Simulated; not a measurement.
# WSeS: infrared and Raman lines

A single layer of WSeS with a hexagonal cell, 3.2 Å from its lowest to its highest nuclei; a = 3.207 Å in the plane. Zone-centre modes computed with PBEsol by linear response (a plane-wave cutoff of 420 eV and 12 × 12 × 1 k-points). Each line is drawn with a width of 12 cm⁻¹, chosen for the plot; the lines are those of transverse modes.

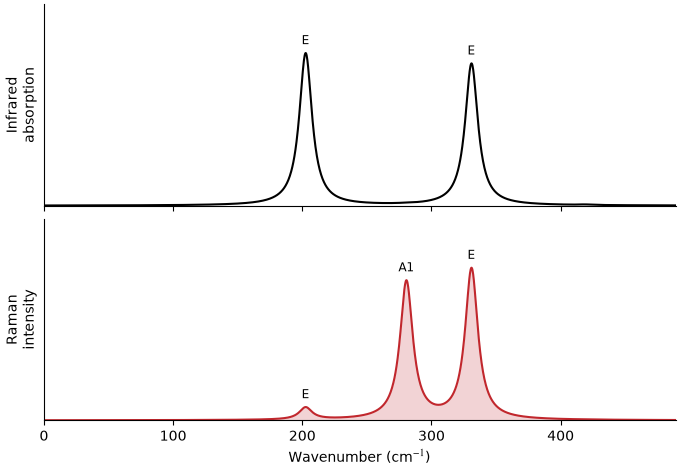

The primitive cell has three atoms, so there are 6 optical modes at the zone centre; they fall on four frequencies. The strongest infrared line is the E one at 202.6 cm⁻¹. The strongest Raman line is the E one at 331.0 cm⁻¹. The crystal lacks a centre of inversion, which lets modes appear in both spectra: 203 and 331 cm⁻¹.

| frequency (cm⁻¹) | modes | symmetry | infrared (strongest = 100) | Raman (strongest = 100) |
| --- | --- | --- | --- | --- |
| 202.6 | 2 | E | 100 | 8.1 |
| 280.6 | 1 | A1 | 0.2 | 92 |
| 331.0 | 2 | E | 93 | 100 |
| 418.9 | 1 | A1 | 0.3 | 0.1 |

The run (DFPT phonons and Raman tensors, PBEsol, WSeS, 3 atoms, k-mesh 12×12×1, cutoff 420 eV) took 8.1 min on 8 threads of Arm Neoverse V1, shared host.
